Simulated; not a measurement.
# Electron bands of PdTe₂

A single layer of PdTe₂ with a hexagonal cell, 2.7 Å from its lowest to its highest nuclei, a = 3.971 Å in the plane. The bands below were taken from a PBEsol calculation by the program (a plane-wave cutoff of 420 eV and 6 × 6 × 1 k-points). Dots are the computed points. Zero is the top of the valence band.

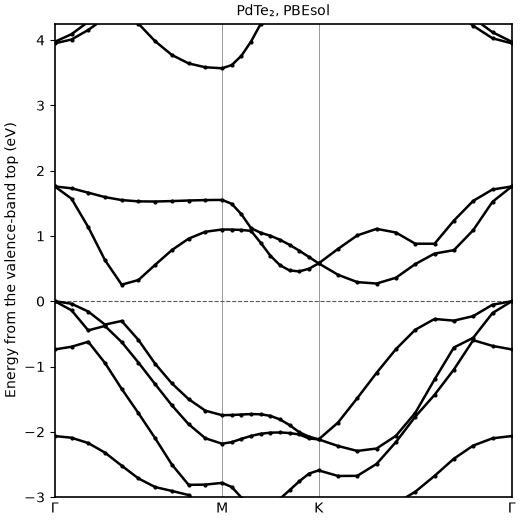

## Exercises

1. Where on the path does the valence band peak?
2. Where does the lowest empty state lie?
3. Is the gap on this path direct, and how large is it?

## Answers

1. At Γ.
2. Between Γ and M (about 40 % of the way from Γ).
3. Indirect, 0.25 eV; the smallest vertical gap is 0.56 eV.

Spin–orbit coupling is left out.

Run time: 3.7 s on 4 threads of Arm Neoverse V1, shared host (SCF and bands, PBEsol, Te2Pd, 3 atoms, k-mesh 6×6×1, cutoff 420 eV).
